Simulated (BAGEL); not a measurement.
# SiH4O4 (orthosilicic acid) at HF/STO-3G (density fitting with cc-pvqz-jkfit)

Aim: the vertical ionisation energy of SiH4O4 (orthosilicic acid) at HF/STO-3G (density fitting with cc-pvqz-jkfit), from 2 runs. 

The results are computed with BAGEL 1.2.2.

### 1 Starting point

SiH4O4: 9 atoms, total charge 0, spin state singlet. As SMILES, `O[Si](O)(O)O`. Geometry: relaxed at PBE0-D4/def2-TZVP. This is one conformer, not always the lowest.

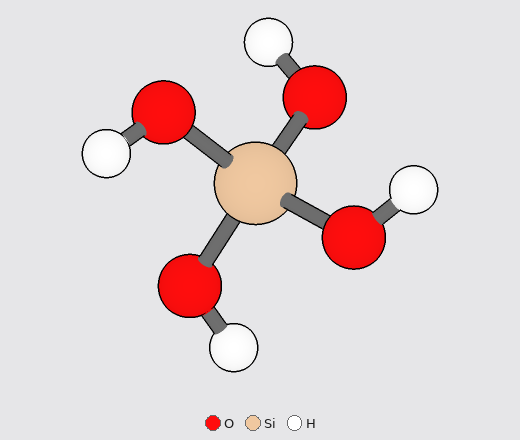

The structure, seen from a chosen angle (oxygen red, silicon light orange, hydrogen white).

### 2 The energy at HF/STO-3G (density fitting with cc-pvqz-jkfit)

job.json reads:

```json
{ "bagel": [

{
  "title": "molecule",
  "basis": "sto-3g",
  "df_basis": "cc-pvqz-jkfit",
  "angstrom": "true",
  "geometry": [
    { "atom": "O", "xyz": [   -0.969050,    0.776350,   -1.057560 ] },
    { "atom": "Si", "xyz": [    0.000010,    0.000030,   -0.000040 ] },
    { "atom": "O", "xyz": [    1.527610,    0.433680,   -0.372150 ] },
    { "atom": "O", "xyz": [   -0.043140,   -1.629280,   -0.059900 ] },
    { "atom": "O", "xyz": [   -0.515400,    0.419370,    1.489460 ] },
    { "atom": "H", "xyz": [   -0.639460,    0.869750,   -1.952330 ] },
    { "atom": "H", "xyz": [    2.226280,   -0.135170,   -0.046190 ] },
    { "atom": "H", "xyz": [   -0.768040,   -2.056130,    0.398680 ] },
    { "atom": "H", "xyz": [   -0.818790,    1.321420,    1.600040 ] }
  ]
},
{
  "title": "hf"
},
{
  "title": "print",
  "file": "orbitals.molden",
  "orbitals": "true"
}

]}
```

On the command line:

```console
$ BAGEL_NUM_THREADS=1 BAGEL job.json > job.out
```

What it wrote:

```text
* using 1 threads per process

  ===============================================================
  ===============================================================

  *** Geometry ***

  { "atom" : "O", "xyz" : [     -1.831239,      1.467089,     -1.998499 ] },
  { "atom" : "Si", "xyz" : [      0.000019,      0.000057,     -0.000076 ] },
  { "atom" : "O", "xyz" : [      2.886765,      0.819536,     -0.703262 ] },
  { "atom" : "O", "xyz" : [     -0.081523,     -3.078893,     -0.113195 ] },
  { "atom" : "O", "xyz" : [     -0.973965,      0.792494,      2.814671 ] },
  { "atom" : "H", "xyz" : [     -1.208404,      1.643589,     -3.689369 ] },
  { "atom" : "H", "xyz" : [      4.207059,     -0.255434,     -0.087286 ] },
  { "atom" : "H", "xyz" : [     -1.451385,     -3.885523,      0.753396 ] },
  { "atom" : "H", "xyz" : [     -1.547289,      2.497122,      3.023637 ] },

  Number of auxiliary basis functions:      776

  Since a DF basis is specified, we compute 2- and 3-index integrals:
    o Being stored without compression. Storage requirement is 0.007 GB

  Number of basis functions:       33
  Number of electrons      :       50

    * METHOD: MOLECULE                             0.61

  *** RHF ***

  === Nuclear Repulsion ===
   269.9772670059

      * DIIS with orbital gradients will be used.

  === RHF iteration (sto-3g) ===
      0       -583.23283608          0.01932128           0.10
      1       -583.36552477          0.00314697           0.08
      2       -583.36883991          0.00063255           0.05
      3       -583.36905238          0.00007407           0.05
      4       -583.36905635          0.00001757           0.04
      5       -583.36905662          0.00000165           0.04
      6       -583.36905662          0.00000034           0.04
      7       -583.36905662          0.00000005           0.05
      8       -583.36905662          0.00000001           0.05
      9       -583.36905662          0.00000000           0.05
    * SCF iteration converged.

    * Permanent dipole moment:
           (    0.000013,     0.000112,    -0.000176) a.u.

    * METHOD: HF                                   0.69

    * METHOD: PRINT                                0.00

  ===============================================================
```

It took 3.3 s on 1 thread of Intel Xeon 6975P-C (Granite Rapids), shared host; peak memory 0.078 GiB.

### 3 The doublet cation, same level

calc.json reads:

```json
{ "bagel": [

{
  "title": "molecule",
  "basis": "sto-3g",
  "df_basis": "cc-pvqz-jkfit",
  "angstrom": true,
  "geometry": [
    { "atom": "O", "xyz": [      -0.969050,       0.776350,      -1.057560 ] },
    { "atom": "Si", "xyz": [       0.000010,       0.000030,      -0.000040 ] },
    { "atom": "O", "xyz": [       1.527610,       0.433680,      -0.372150 ] },
    { "atom": "O", "xyz": [      -0.043140,      -1.629280,      -0.059900 ] },
    { "atom": "O", "xyz": [      -0.515400,       0.419370,       1.489460 ] },
    { "atom": "H", "xyz": [      -0.639460,       0.869750,      -1.952330 ] },
    { "atom": "H", "xyz": [       2.226280,      -0.135170,      -0.046190 ] },
    { "atom": "H", "xyz": [      -0.768040,      -2.056130,       0.398680 ] },
    { "atom": "H", "xyz": [      -0.818790,       1.321420,       1.600040 ] }
  ]
},

{
  "title": "uhf",
  "charge": 1,
  "nopen": 1
},

{
  "title": "print",
  "file": "orbitals.molden",
  "orbitals": true
}

]}
```

On the command line:

```console
$ BAGEL_NUM_THREADS=1 BAGEL calc.json > calc.out
```

What it wrote:

```text
* using 1 threads per process

  ===============================================================
  ===============================================================

  *** Geometry ***

  { "atom" : "O", "xyz" : [     -1.831239,      1.467089,     -1.998499 ] },
  { "atom" : "Si", "xyz" : [      0.000019,      0.000057,     -0.000076 ] },
  { "atom" : "O", "xyz" : [      2.886765,      0.819536,     -0.703262 ] },
  { "atom" : "O", "xyz" : [     -0.081523,     -3.078893,     -0.113195 ] },
  { "atom" : "O", "xyz" : [     -0.973965,      0.792494,      2.814671 ] },
  { "atom" : "H", "xyz" : [     -1.208404,      1.643589,     -3.689369 ] },
  { "atom" : "H", "xyz" : [      4.207059,     -0.255434,     -0.087286 ] },
  { "atom" : "H", "xyz" : [     -1.451385,     -3.885523,      0.753396 ] },
  { "atom" : "H", "xyz" : [     -1.547289,      2.497122,      3.023637 ] },

  Number of auxiliary basis functions:      776

  Since a DF basis is specified, we compute 2- and 3-index integrals:
    o Being stored without compression. Storage requirement is 0.007 GB

  Number of basis functions:       33
  Number of electrons      :       50

    * METHOD: MOLECULE                             0.61

  *** Open-shell HF ***

  === Nuclear Repulsion ===
   269.9772670059

      * DIIS with orbital gradients will be used.

  === UHF iteration (sto-3g) ===
      0       -582.95475084          0.02794555           0.13
      1       -583.03498208          0.00617920           0.12
      2       -583.04663827          0.00521323           0.12
      3       -583.05366014          0.00422788           0.12
      4       -583.06712910          0.00374952           0.12
      5       -583.06184850          0.01206851           0.12
      6       -583.08040585          0.00187441           0.12
      7       -583.08085312          0.00072281           0.12
      8       -583.08102630          0.00050148           0.12
      9       -583.08121940          0.00024760           0.14
     10       -583.08128239          0.00013627           0.12
     11       -583.08131276          0.00006987           0.12
     12       -583.08131610          0.00007034           0.08
     13       -583.08131656          0.00007178           0.08
     14       -583.08131165          0.00004410           0.08
     15       -583.08130985          0.00001754           0.08
     16       -583.08130991          0.00001108           0.08
     17       -583.08130990          0.00000631           0.08
     18       -583.08130994          0.00000444           0.11
     19       -583.08130996          0.00000307           0.11
     20       -583.08130998          0.00000129           0.11
     21       -583.08130998          0.00000055           0.11
     22       -583.08130998          0.00000035           0.11
     23       -583.08130998          0.00000020           0.12
     24       -583.08130998          0.00000015           0.11
     25       -583.08130998          0.00000013           0.11
     26       -583.08130998          0.00000009           0.11
     27       -583.08130998          0.00000003           0.10
     28       -583.08130998          0.00000002           0.10
     29       -583.08130998          0.00000001           0.10
     30       -583.08130998          0.00000001           0.11
     31       -583.08130998          0.00000001           0.11
     32       -583.08130998          0.00000001           0.11
     33       -583.08130998          0.00000001           0.11
     34       -583.08130998          0.00000001           0.11
    * SCF iteration converged.

    * S^2 (UHF) is 0.8350

    * Permanent dipole moment:
           (    0.685400,     0.577700,     0.756472) a.u.

    * METHOD: UHF                                  3.92

    * METHOD: PRINT                                0.00

  ===============================================================
```

Run time: 6.6 s. Hardware: 1 thread of Intel Xeon 6975P-C (Granite Rapids), shared host; peak memory 0.082 GiB.

### 4 Results

Level: HF/STO-3G (density fitting with cc-pvqz-jkfit).

| quantity | value |
| --- | --- |
| singlet SiH4O4: total energy | -583.36906 Eh |
| singlet SiH4O4: dipole moment | 0.00 D |
| singlet SiH4O4: HOMO energy | -9.61 eV |
| singlet SiH4O4: LUMO energy | 12.38 eV |
| singlet SiH4O4: HOMO–LUMO gap | 21.99 eV |
| doublet cation: total energy | -583.08131 Eh |
| doublet cation: ⟨S²⟩ | 0.835 |
| vertical ionisation energy (to the doublet cation) | 7.830 eV |

What this shows: Removing an electron at fixed nuclei costs 7.83 eV (755 kJ/mol). −ε(HOMO) before ionisation, 9.61 eV, is 1.78 eV above this ionisation energy. In a minimal basis such a difference can be off by several eV, whatever the method.
